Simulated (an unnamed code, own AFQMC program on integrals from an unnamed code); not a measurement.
# AlNH (quartet): AFQMC on the coupled-cluster ladder, cc-pVTZ, part 2 of 2

unnamed code, Gaussian basis, and an in-house AFQMC program on its integrals; all values are calculated; cc-pVTZ, frozen cores. The steps go on from the part before.

## (12) Phaseless AFQMC, CISD trial on UHF

It reads the integrals that the CCSD(T) run on this determinant wrote.

Started as:

```console
afqmc ham --method phaseless --trial cisd --walkers 1400 --populations 20 --least-time 60 --time-step 0.005 --steps-per-block 50 --equilibration-blocks 28 --max-blocks 4000 --target-error 0.00018 --factor-cut 1e-05 --start spin_pure --seed 9367 --release-times 0.24,0.51,0.99,1.62,2.4 --release-step 0.03 --release-every 3 --taylor-order 6
```

What it wrote:

```text
orbitals 72  electrons 6 3  factors 464 of 476
reference energy -296.86103112 Eh
CCSD correlation -0.21882996 Eh in 25 cycles, weight of the determinant in the CISD state 0.9099
energy of the start -297.079565 Eh
 block  time / (1/Eh)  mean weight  energy / Eh
     1     0.250  1.0001  -297.079690
     2     0.500  0.9998  -297.082487
     3     0.750  0.9999  -297.084780
     4     1.000  1.0001  -297.084631
     5     1.250  1.0003  -297.085888
     6     1.500  0.9998  -297.086584
     7     1.750  0.9999  -297.087125
     8     2.000  1.0004  -297.088586
     9     2.250  0.9999  -297.087711
    10     2.500  1.0002  -297.088316
    11     2.750  1.0004  -297.087906
    12     3.000  1.0000  -297.086779
    13     3.250  0.9998  -297.087832
    14     3.500  1.0004  -297.088404
    15     3.750  1.0002  -297.087239
    16     4.000  0.9995  -297.087232
    17     4.250  1.0005  -297.088328
    18     4.500  1.0004  -297.088830
    19     4.750  1.0005  -297.089257
    20     5.000  0.9999  -297.089937
    21     5.250  1.0002  -297.089909
    22     5.500  1.0004  -297.088148
    23     5.750  1.0001  -297.089223
    24     6.000  0.9997  -297.087642
    25     6.250  1.0002  -297.087487
    26     6.500  1.0001  -297.088591
    27     6.750  0.9995  -297.089428
    28     7.000  0.9992  -297.088017
    29     7.250  1.0000  -297.087512
    30     7.500  1.0000  -297.087818
    31     7.750  1.0008  -297.090463
    32     8.000  0.9998  -297.088996
    33     8.250  0.9995  -297.087810
    34     8.500  0.9998  -297.089605
    35     8.750  0.9994  -297.088714
    36     9.000  1.0003  -297.088865
    37     9.250  0.9999  -297.089163
    38     9.500  0.9997  -297.088241
    39     9.750  1.0003  -297.088564
    40    10.000  1.0003  -297.088099
    41    10.250  0.9992  -297.086819
    42    10.500  1.0003  -297.088533
    43    10.750  0.9999  -297.087546
    44    11.000  1.0004  -297.089123
    45    11.250  1.0000  -297.088049
    46    11.500  0.9995  -297.089086
    47    11.750  0.9997  -297.089024
    48    12.000  0.9996  -297.088516
    49    12.250  1.0007  -297.087935
    50    12.500  1.0005  -297.089365
    51    12.750  0.9996  -297.089612
    52    13.000  1.0006  -297.089838
    53    13.250  1.0007  -297.088686
    54    13.500  0.9998  -297.089661
    55    13.750  1.0002  -297.089077
    56    14.000  1.0000  -297.088231
    57    14.250  1.0005  -297.088143
    58    14.500  0.9988  -297.088393
    59    14.750  1.0003  -297.088523
    60    15.000  1.0006  -297.088756
    61    15.250  1.0004  -297.088759
    62    15.500  0.9997  -297.089787
    63    15.750  1.0000  -297.089148
    64    16.000  1.0000  -297.088150
    65    16.250  0.9994  -297.089259
    66    16.500  0.9997  -297.089756
    67    16.750  1.0002  -297.089840
    68    17.000  1.0005  -297.088920
    69    17.250  1.0001  -297.089590
    70    17.500  1.0002  -297.088934
    71    17.750  1.0006  -297.089064
    72    18.000  1.0000  -297.086641
    73    18.250  0.9994  -297.087048
    74    18.500  0.9996  -297.086958
    75    18.750  1.0011  -297.086673
    76    19.000  1.0003  -297.087374
    77    19.250  0.9997  -297.087675
    78    19.500  0.9999  -297.088597
error from the spread of 20 populations
released: time / (1/Eh)  energy / Eh  error  mean overlap
  0.24  -297.089121  0.000176  0.9958
  0.51  -297.089294  0.000149  0.9922
  0.99  -297.089508  0.000175  0.9834
  1.62  -297.089385  0.000223  0.9813
  2.40  -297.089767  0.000291  0.9712
energy -297.088579 +/- 0.000160 Eh
```

Hardware: 1 × NVIDIA H100 80GB HBM3 with 2 threads of AMD EPYC 7R13 (Zen 3), shared host.

Energy -8084.1921 ± 0.0043 eV. Caveats: constraint bias not in the error.

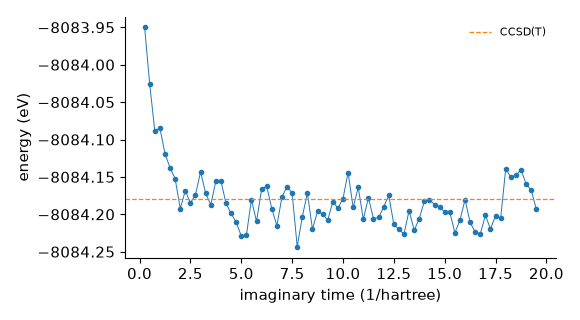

Block energies along the walk.

## (13) Phaseless AFQMC, single-determinant trial on UHF

It reads the integrals that the CCSD(T) run on this determinant wrote.

Started as:

```console
afqmc ham --method phaseless --trial hf --walkers 1400 --populations 20 --least-time 40 --time-step 0.005 --steps-per-block 20 --equilibration-blocks 112 --max-blocks 4000 --target-error 0.0009000000000000001 --factor-cut 1e-05 --start spin_pure --seed 3788 --taylor-order 6
```

What it wrote:

```text
orbitals 72  electrons 6 3  factors 464 of 476
reference energy -296.86103112 Eh
CCSD correlation -0.21882996 Eh in 25 cycles, weight of the determinant in the CISD state 0.9099
energy of the start -296.861352 Eh
 block  time / (1/Eh)  mean weight  energy / Eh
     1     0.100  1.0012  -296.931575
     2     0.200  1.0019  -296.970937
     3     0.300  1.0015  -296.998608
     4     0.400  1.0012  -297.016234
     5     0.500  1.0010  -297.028343
     6     0.600  1.0003  -297.037099
     7     0.700  1.0005  -297.041825
     8     0.800  1.0008  -297.050649
     9     0.900  1.0009  -297.062493
    10     1.000  1.0004  -297.065446
    13     1.300  0.9997  -297.076712
    25     2.500  0.9999  -297.080016
    37     3.700  1.0001  -297.086087
    49     4.900  1.0000  -297.076566
    61     6.100  0.9998  -297.084400
    73     7.300  1.0007  -297.081571
    85     8.500  1.0003  -297.094174
    97     9.700  0.9998  -297.086982
   109    10.900  0.9990  -297.097021
   121    12.100  0.9997  -297.088458
   133    13.300  0.9995  -297.092976
   145    14.500  0.9997  -297.085680
   157    15.700  0.9991  -297.089520
   169    16.900  0.9994  -297.087362
   181    18.100  0.9993  -297.084417
   193    19.300  0.9993  -297.086862
   205    20.500  1.0001  -297.084085
   217    21.700  1.0004  -297.093795
   229    22.900  1.0002  -297.089161
   241    24.100  1.0004  -297.090984
   253    25.300  1.0002  -297.078456
   265    26.500  0.9995  -297.088372
   277    27.700  0.9996  -297.081626
   289    28.900  1.0002  -297.084716
   301    30.100  1.0003  -297.093385
   313    31.300  1.0006  -297.086201
   325    32.500  0.9998  -297.083121
   337    33.700  1.0001  -297.092456
   349    34.900  0.9999  -297.088662
   361    36.100  1.0000  -297.083857
   373    37.300  1.0001  -297.092839
   385    38.500  1.0001  -297.097392
   397    39.700  1.0001  -297.101812
   409    40.900  0.9984  -297.085706
   421    42.100  0.9988  -297.080916
   433    43.300  1.0009  -297.089848
   445    44.500  1.0006  -297.090102
   457    45.700  1.0008  -297.087809
   469    46.900  1.0008  -297.090909
   481    48.100  1.0006  -297.079412
   493    49.300  1.0002  -297.086650
error from the spread of 20 populations
energy -297.087887 +/- 0.000880 Eh
```

Energy -8084.1732 ± 0.0240 eV. Caveats: constraint bias not in the error.

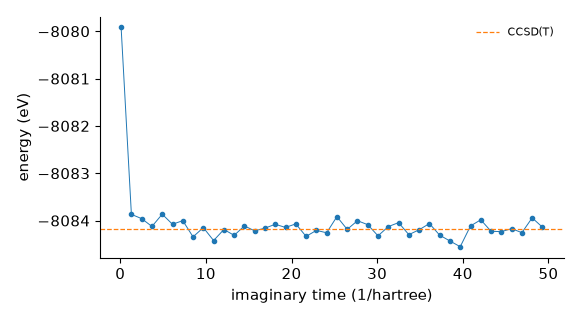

Block energies along the walk.

## (14) Free-projection AFQMC, CISD trial on UHF

It reads the integrals that the CCSD(T) run on this determinant wrote.

Started as:

```console
afqmc ham --method free --trial cisd --walkers 1400 --time-step 0.03 --max-blocks 4000 --target-error 0.00036 --factor-cut 1e-05 --seed 5855 --times 0,0.3,0.6,1.2,1.8,2.4,3.6,4.8,6 --taylor-order 8
```

What it wrote:

```text
orbitals 72  electrons 6 3  factors 464 of 476
reference energy -296.86103112 Eh
CCSD correlation -0.21882996 Eh in 25 cycles, weight of the determinant in the CISD state 0.9099
repeat  energy at the last time / Eh  error
    10  -297.089782  0.000517
    20  -297.089250  0.000467
    30  -297.089085  0.000375
time / (1/Eh)  energy / Eh  error  mean overlap
  0.00  -297.079875  0.000050  1.0991
  0.30  -297.086087  0.000067  1.0981
  0.60  -297.087673  0.000080  1.0958
  1.20  -297.088600  0.000095  1.0979
  1.80  -297.088810  0.000102  1.1008
  2.40  -297.088989  0.000110  1.0994
  3.60  -297.089464  0.000218  1.0866
  4.80  -297.089098  0.000254  1.1056
  6.00  -297.089312  0.000346  1.1205
energy -297.089312 +/- 0.000346 Eh
```

Energy -8084.2120 ± 0.0094 eV. Caveats: remainder of the start not in the error.

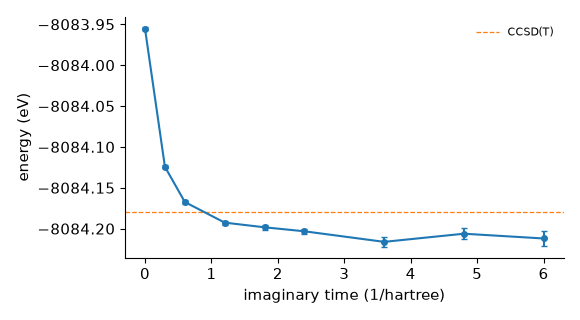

Energy against projection time, with error bars.

## (15) All levels side by side

On the UHF determinant, counted from CCSDT(Q) (a yardstick, not exact):

```csv
level,energy (eV),from CCSDT(Q) (meV),statistical error (meV)
HF,-8078.0002,+6247.4,
MP2,-8083.4347,+812.9,
CCSD,-8083.9548,+292.7,
CCSD(T),-8084.1798,+67.8,
CCSDT(Q),-8084.2476,0.0,
"Phaseless AFQMC, CISD trial, step 0.005, 1400 walkers",-8084.1921,+55.5,4.3
"Phaseless AFQMC, single-determinant trial, step 0.005, 1400 walkers",-8084.1732,+74.3,24.0
"Free-projection AFQMC, CISD trial, step 0.03, 1400 walkers",-8084.2120,+35.5,9.4
```

The functionals' totals stand on their own zeros and serve differences with other points: PBE -8093.442 eV; r2SCAN -8097.595 eV; PBE0 -8094.184 eV; B3LYP -8099.511 eV; wB97M-V -8097.697 eV; B2PLYP -8094.606 eV.

## (16) Results

This closing draws on all 2 parts.

```
                                                      quantity             value
                                  CCSD(T) on UHF from CCSDT(Q)         +67.8 meV
              Phaseless AFQMC, CISD trial on UHF from CCSDT(Q)   +55.5 ± 4.3 meV
Phaseless AFQMC, single-determinant trial on UHF from CCSDT(Q)  +74.3 ± 24.0 meV
        Free-projection AFQMC, CISD trial on UHF from CCSDT(Q)   +35.5 ± 9.4 meV
```

In words: On UHF the phaseless walk with the CISD trial lies +55.5 meV from CCSDT(Q), 13 times its error bar. Free projection has no constraint; at the last time it gives +35.5 ± 9.4 meV, and from a start that isn't spin pure other spins can mix in. Error bars are statistical and leave out the constraint, the time step and what remains of the start.
